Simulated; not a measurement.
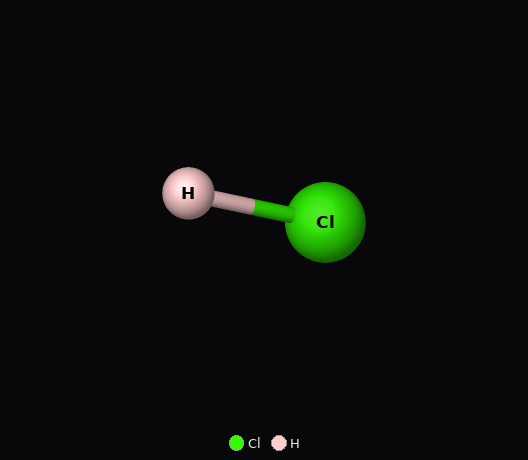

Figure made from data computed with an electronic-structure code.

The picture shows a molecular structure as a ball-and-stick model. Every bond is drawn as one stick, whatever its order.

**Which formula does it have?**

HCl, 2 atoms: 1 hydrogen and 1 chlorine.

**How many bonds of each kind are drawn?**

1 Cl–H. Sticks follow a distance rule.

The PBE0-D4/def2-TZVP relaxation behind this (2 atoms in its input) took 0.81 s on 4 threads of Intel Xeon at 2.7 GHz. The host was shared with other jobs. The program was a development build.
